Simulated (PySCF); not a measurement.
# C6H4F2OS: NMR shifts and electronic excitations in gas and solvents

Aim: compute the NMR shifts and electronic excitations of C6H4F2OS (`C#C[C@@H]1CC(F)=C(F)[S@]1=O`), and see what a dielectric continuum does where one was used.

Programs: PySCF 2.14.0, with density-fitted response routines of our own. Each step states its level of theory. These are calculated values for one molecule, in the gas phase or a continuum, unless marked as measured. Atoms are numbered from 0 throughout.

## Step 1: Starting geometry

14 atoms, charge 0, multiplicity 1; geometry from: GFN2-xTB. The atoms were then displaced at random by about 0.01 Å, so the start is not that level's minimum.

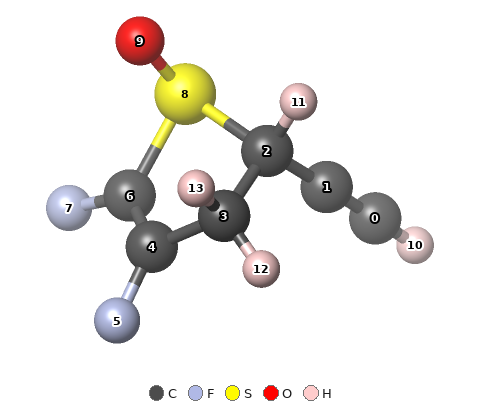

As it starts; carbon dark grey, fluorine light blue, sulfur yellow, oxygen red, hydrogen pink, atoms numbered.

## Step 2: Optimising the geometry at PBE0-D3(BJ)/def2-SVP

Job settings and geometry (Å):

```
{"job": {"xc": "PBE0", "basis": "def2-SVP", "d3": "d3bj", "grid": 1, "shake": 0.01, "kind": "geom"}, "charge": 0, "multiplicity": 1}
C      2.474070     0.469230    -1.187870
C      1.680040     0.125270    -0.351080
C      0.704860    -0.283170     0.629900
C     -0.343530    -1.158050     0.044120
C     -1.374360    -0.224310    -0.559560
F     -2.211790    -0.686010    -1.483850
C     -1.328470     1.026890    -0.102130
F     -2.105170     2.049150    -0.475950
S     -0.133890     1.289420     1.281970
O     -0.835940     0.898370     2.488850
H      3.134260     0.797560    -1.912200
H      1.220920    -0.734050     1.507890
H     -0.016190    -1.829780    -0.723700
H     -0.871950    -1.755600     0.835840
```

Launch:

```sh
$ OMP_NUM_THREADS=1 python probes_run.py task.json out
```

One launch serves the whole session: the jobs run in the order shown.

Log:

```text
step   0  E = -902.79602781  max force = 0.053189
step   1  E = -902.80149108  max force = 0.020087
step   2  E = -902.80380806  max force = 0.005634
step   3  E = -902.80442695  max force = 0.002177
step   4  E = -902.80457697  max force = 0.001097
step   5  E = -902.80461603  max force = 0.000905
step   6  E = -902.80463457  max force = 0.000702
step   7  E = -902.80464723  max force = 0.000391
optimisation converged
```

Wall time 71 s (1 thread of Intel Xeon 6975P-C, shared host).

Step by step:

| step | energy from step 0 (eV) | largest force component (eV/Å) |
| --- | --- | --- |
| 0 | 0.0000 | 2.7351 |
| 1 | -0.1487 | 1.0329 |
| 2 | -0.2117 | 0.2897 |
| 3 | -0.2286 | 0.1119 |
| 4 | -0.2326 | 0.0564 |
| 5 | -0.2337 | 0.0465 |
| 6 | -0.2342 | 0.0361 |
| 7 | -0.2345 | 0.0201 |

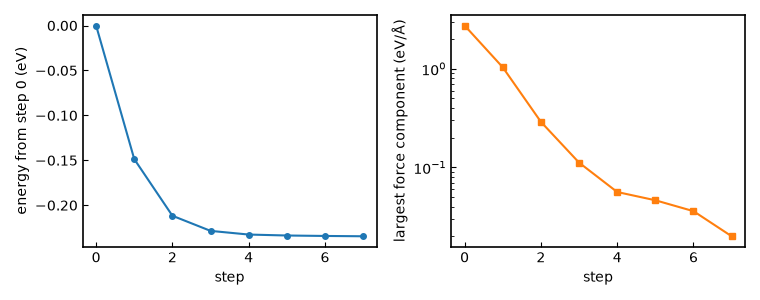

Energy and force, step by step.

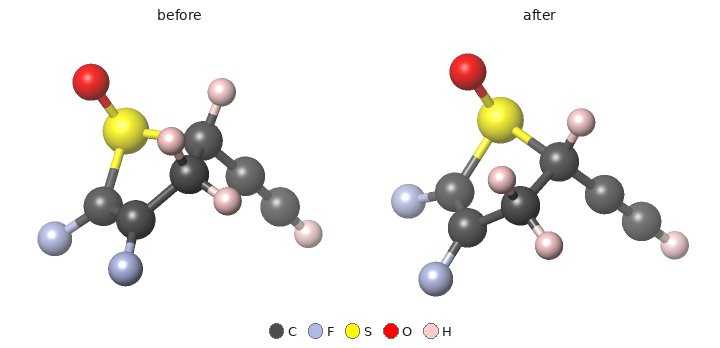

The geometry before (left) and after (right).

Distances of close pairs at the start and the end, largest changes first:

| bond | before (Å) | after (Å) | change (Å) |
| --- | --- | --- | --- |
| C2–C3 | 1.486 | 1.531 | +0.046 |
| S8–O9 | 1.450 | 1.494 | +0.044 |
| C0–H10 | 1.034 | 1.075 | +0.041 |
| C6–S8 | 1.847 | 1.809 | -0.038 |
| C3–H12 | 1.071 | 1.100 | +0.029 |
| C3–C4 | 1.516 | 1.489 | -0.027 |
| C3–H13 | 1.124 | 1.102 | -0.022 |
| C6–F7 | 1.337 | 1.317 | -0.020 |

The final coordinates are the input of the step that follows.

| at the end point | value |
| --- | --- |
| point group (found at 0.08 Å tolerance) | C1 |
| rotational constants (GHz, main isotopes) | 1.346, 1.115, 0.839 |
| dipole moment (D) | 3.71 |

## Step 3: Shielding tensors: PBE0/pcSseg-1 in chloroform

Job settings and geometry (Å):

```
{"job": {"kind": "nmr", "xc": "PBE0", "basis": "pcSseg-1", "solvent": "chloroform", "pop": true}, "charge": 0, "multiplicity": 1}
C      2.496872     0.030718    -1.329498
C      1.629145    -0.302464    -0.553612
C      0.593531    -0.663154     0.388508
C     -0.767415    -0.933491    -0.259656
C     -1.394111     0.409686    -0.398959
F     -2.391674     0.576262    -1.245644
C     -0.902625     1.371912     0.387844
F     -1.338730     2.612184     0.471603
S      0.330008     0.785753     1.575355
O     -0.406139     0.243592     2.757485
H      3.268934     0.321189    -2.018443
H      0.916848    -1.469542     1.064840
H     -0.656632    -1.428770    -1.235891
H     -1.388200    -1.578114     0.383847
```

With the program's defaults for keys left out, this is: GIAO PBE0/pcSseg-1 NMR shielding, non-relativistic, IEF-PCM chloroform.

Log:

```text
coarse grid: 13880 points
cycle   1  E = -902.9472604916  dE =  2.036e+00  |g| = 1.054e+00  |ddm| = 4.057e+00
cycle   2  E = -901.9561948138  dE =  9.911e-01  |g| = 2.410e+00  |ddm| = 5.322e+00
cycle   3  E = -903.1377235389  dE = -1.182e+00  |g| = 2.898e-01  |ddm| = 4.554e+00
cycle   4  E = -903.1519415233  dE = -1.422e-02  |g| = 1.493e-01  |ddm| = 5.373e-01
cycle   5  E = -903.1555795468  dE = -3.638e-03  |g| = 5.018e-02  |ddm| = 1.393e-01
cycle   6  E = -903.1561011516  dE = -5.216e-04  |g| = 1.682e-02  |ddm| = 4.503e-02
cycle   7  E = -903.1561633159  dE = -6.216e-05  |g| = 5.479e-03  |ddm| = 1.522e-02
cycle   8  E = -903.1561693971  dE = -6.081e-06  |g| = 9.386e-04  |ddm| = 5.050e-03
final grid: 134904 points
cycle   9  E = -903.2406467685  dE = -2.726e-05  |g| = 1.152e-02  |ddm| = 5.607e-02
cycle  10  E = -903.2405867170  dE =  6.005e-05  |g| = 2.067e-02  |ddm| = 4.315e-02
cycle  11  E = -903.2406748073  dE = -8.809e-05  |g| = 2.931e-03  |ddm| = 3.090e-02
cycle  12  E = -903.2406766074  dE = -1.800e-06  |g| = 4.205e-04  |ddm| = 3.038e-03
cycle  13  E = -903.2406766344  dE = -2.700e-08  |g| = 2.476e-04  |ddm| = 4.355e-04
cycle  14  E = -903.2406766480  dE = -1.357e-08  |g| = 5.863e-05  |ddm| = 1.971e-04
cycle  15  E = -903.2406766487  dE = -6.667e-10  |g| = 2.125e-05  |ddm| = 6.428e-05
converged SCF energy = -903.2406766487

GIAO shielding tensors (ppm)
atom      isotropic    diamagn.    paramagn.     s11        s22        s33       span
  0 C      100.330     257.258    -156.928     28.071     33.076    239.843    211.772
  1 C      104.246     261.709    -157.463      1.025     14.884    296.828    295.802
  2 C      129.353     248.810    -119.456     96.638    131.557    159.865     63.228
  3 C      151.163     250.393     -99.230    131.912    151.547    170.031     38.119
  4 C       23.913     251.692    -227.779    -42.919     39.982     74.676    117.594
  5 F      298.884     469.926    -171.042    217.935    238.555    440.163    222.229
  6 C       24.028     258.640    -234.612    -33.852     44.046     61.890     95.742
  7 F      336.664     468.673    -132.009    269.485    293.959    446.547    177.062
  8 S      115.552    1050.511    -934.959   -100.466     69.372    377.751    478.217
  9 O      226.435     396.186    -169.751      5.912    226.875    446.517    440.605
 10 H       28.490      32.395      -3.905     23.442     23.682     38.347     14.905
 11 H       27.570      28.651      -1.081     23.443     26.956     32.311      8.869
 12 H       28.403      28.192       0.211     24.531     27.101     33.576      9.045
 13 H       27.183      28.404      -1.220     24.217     24.671     32.661      8.444
```

Run time: 24 s. Hardware: 1 thread of Intel Xeon 6975P-C, shared host; peak memory 1 GiB.

Shifts follow as δ = σ(reference) − σ, with reference shieldings (ppm) from runs at the same level and on the same kind of geometry: ¹H TMS 31.25, ¹³C TMS 185.2, ¹⁹F CFCl3 179.6, ¹⁷O H2O 341.0, ³³S CS2 495. The references are single molecules in the same continuum, so shifts against H2O, NH3, PH3, H3PO4 or CFCl3 are not on the usual liquid scales and can be off by tens of ppm.

| atoms | environment | σ (ppm) | δ (ppm) |
| --- | --- | --- | --- |
| C4 | fully substituted alkene carbon | 23.9 | 161.3 |
| C6 | fully substituted alkene carbon | 24.0 | 161.1 |
| C0 | terminal alkyne carbon | 100.3 | 84.8 |
| C1 | alkyne carbon | 104.2 | 80.9 |
| C2 | propargylic sp3 CH bonded to S | 129.4 | 55.8 |
| C3 | allylic sp3 CH2 | 151.2 | 34.0 |
| H13 | hydrogen on an allylic sp3 CH2 | 27.18 | 4.06 |
| H11 | hydrogen on a propargylic sp3 CH bonded to S | 27.57 | 3.68 |
| H12 | hydrogen on an allylic sp3 CH2 | 28.40 | 2.84 |
| H10 | hydrogen on a terminal alkyne carbon | 28.49 | 2.76 |
| F5 | vinylic fluorine | 298.9 | -119.3 |
| F7 | vinylic fluorine | 336.7 | -157.0 |
| S8 | sulfoxide sulfur | 116 | 380 |
| O9 | S=O oxygen | 226.4 | 114.5 |

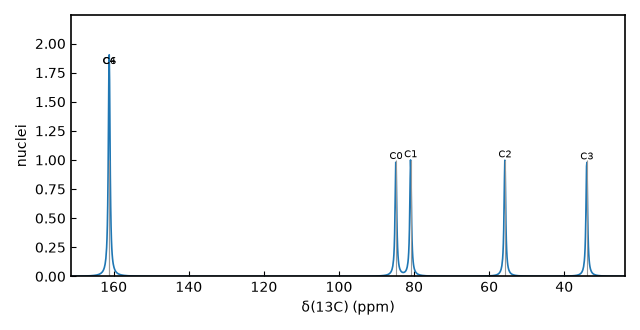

¹³C lines at the computed shifts, without couplings. Lines are broadened to a width of 0.51 ppm (Lorentzian).

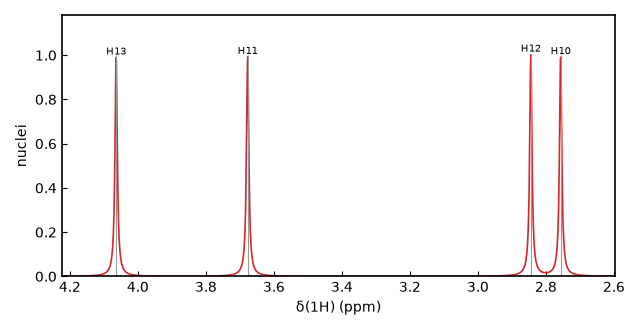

¹H lines at the computed shifts, without couplings. Lines are broadened to a width of 0.01 ppm (Lorentzian).

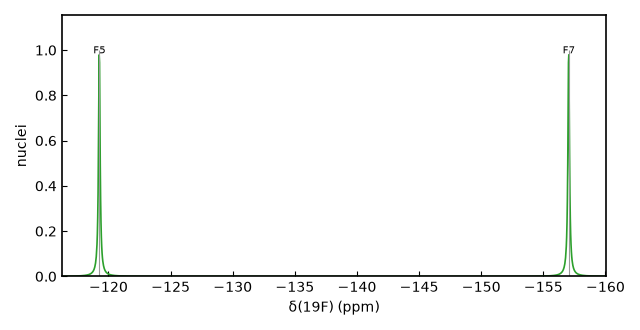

¹⁹F lines at the computed shifts, without couplings. Lines are broadened to a width of 0.15 ppm (Lorentzian).

Charges from the same density, by scheme (e):

| atoms | Mulliken | IAO | Hirshfeld | ESP fit |
| --- | --- | --- | --- | --- |
| C0 | -0.38 | -0.22 | -0.10 | -0.39 |
| C1 | 0.35 | -0.06 | -0.06 | -0.07 |
| C2 | -0.49 | -0.24 | -0.01 | -0.08 |
| C3 | -0.12 | -0.28 | -0.06 | -0.36 |
| C4 | 0.26 | 0.28 | 0.08 | 0.32 |
| F5 | -0.24 | -0.24 | -0.06 | -0.17 |
| C6 | 0.10 | 0.03 | 0.02 | 0.04 |
| F7 | -0.24 | -0.24 | -0.07 | -0.10 |
| S8 | 0.72 | 1.08 | 0.33 | 0.34 |
| O9 | -0.64 | -0.90 | -0.39 | -0.48 |

IAO charges:

C0 -0.22; C1 -0.06; C2 -0.24; C3 -0.28; C4 0.28; F5 -0.24; C6 0.03; F7 -0.24; S8 1.08; O9 -0.90; H10 0.22; H11 0.20; H12 0.19; H13 0.18

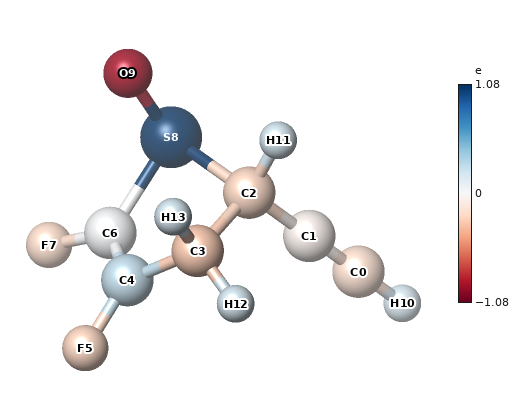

IAO charges, as colours on the atoms.

Mayer bond orders: C0–C1 2.50, C1–C2 0.86, C2–C3 0.97, C3–C4 1.04, C4–F5 0.98, C4–C6 1.66, C6–F7 0.96, C6–S8 0.87, S8–O9 1.53, S8–C2 0.85.

Ring of atoms C2, C3, C4, C6, S8: NICS(0) -5.6, NICS(1) -2.8, NICS(1)zz -1.2 ppm (means of both faces; NICS(1) differs between them: -4.6 and -1.0).

## Step 4: Shielding tensors: PBE0/pcSseg-1 in water

Settings changed since step 3:

```diff
@@ -1,2 +1,2 @@
-{"job": {"kind": "nmr", "xc": "PBE0", "basis": "pcSseg-1", "solvent": "chloroform", "pop": true}, "charge": 0, "multiplicity": 1}
+{"job": {"kind": "nmr", "xc": "PBE0", "basis": "pcSseg-1", "solvent": "water", "pop": false}, "charge": 0, "multiplicity": 1}
 C      2.496872     0.030718    -1.329498
```

Method: GIAO PBE0/pcSseg-1 NMR shielding, non-relativistic, IEF-PCM water.

Log:

```text
coarse grid: 13880 points
cycle   1  E = -902.9559715909  dE =  2.027e+00  |g| = 1.046e+00  |ddm| = 4.056e+00
cycle   2  E = -902.1005746629  dE =  8.554e-01  |g| = 2.279e+00  |ddm| = 4.917e+00
cycle   3  E = -903.1445327029  dE = -1.044e+00  |g| = 2.683e-01  |ddm| = 4.143e+00
cycle   4  E = -903.1567643201  dE = -1.223e-02  |g| = 1.346e-01  |ddm| = 4.705e-01
cycle   5  E = -903.1597526793  dE = -2.988e-03  |g| = 4.608e-02  |ddm| = 1.243e-01
cycle   6  E = -903.1601956239  dE = -4.429e-04  |g| = 1.459e-02  |ddm| = 4.004e-02
cycle   7  E = -903.1602418925  dE = -4.627e-05  |g| = 4.768e-03  |ddm| = 1.322e-02
cycle   8  E = -903.1602464912  dE = -4.599e-06  |g| = 8.041e-04  |ddm| = 4.327e-03
final grid: 134904 points
cycle   9  E = -903.2447145328  dE = -2.881e-05  |g| = 1.114e-02  |ddm| = 5.512e-02
cycle  10  E = -903.2446636995  dE =  5.083e-05  |g| = 1.942e-02  |ddm| = 3.945e-02
cycle  11  E = -903.2447408331  dE = -7.713e-05  |g| = 2.725e-03  |ddm| = 2.776e-02
cycle  12  E = -903.2447423887  dE = -1.556e-06  |g| = 3.804e-04  |ddm| = 2.797e-03
cycle  13  E = -903.2447424100  dE = -2.125e-08  |g| = 2.332e-04  |ddm| = 3.984e-04
cycle  14  E = -903.2447424219  dE = -1.187e-08  |g| = 5.215e-05  |ddm| = 1.806e-04
cycle  15  E = -903.2447424224  dE = -5.341e-10  |g| = 1.944e-05  |ddm| = 5.731e-05
converged SCF energy = -903.2447424224

GIAO shielding tensors (ppm)
atom      isotropic    diamagn.    paramagn.     s11        s22        s33       span
  0 C       99.966     256.884    -156.917     27.334     32.436    240.129    212.795
  1 C      104.111     261.769    -157.658      0.726     14.755    296.853    296.126
  2 C      128.892     248.943    -120.051     96.405    130.476    159.796     63.391
  3 C      151.136     250.362     -99.226    131.820    151.572    170.017     38.197
  4 C       22.846     251.787    -228.940    -43.794     38.053     74.280    118.073
  5 F      298.331     470.050    -171.719    216.095    237.719    441.179    225.084
  6 C       24.465     258.585    -234.120    -32.864     44.604     61.654     94.518
  7 F      338.725     468.827    -130.103    272.571    297.103    446.500    173.929
  8 S      116.700    1050.599    -933.899    -92.695     69.196    373.599    466.294
  9 O      233.689     396.778    -163.089     20.695    232.989    447.384    426.689
 10 H       28.349      32.312      -3.963     23.256     23.497     38.294     15.038
 11 H       27.394      28.428      -1.033     23.290     26.729     32.164      8.873
 12 H       28.275      28.021       0.253     24.357     26.947     33.520      9.164
 13 H       27.115      28.292      -1.176     24.120     24.599     32.627      8.507
```

Wall time 22 s (1 thread of Intel Xeon 6975P-C, shared host); peak memory 0.98 GiB.

This run: δ C4 162.7, C6 161.0, C0 85.5, C1 81.4, H13 4.12, H11 3.84 ppm.

[end of part 1 of 2]
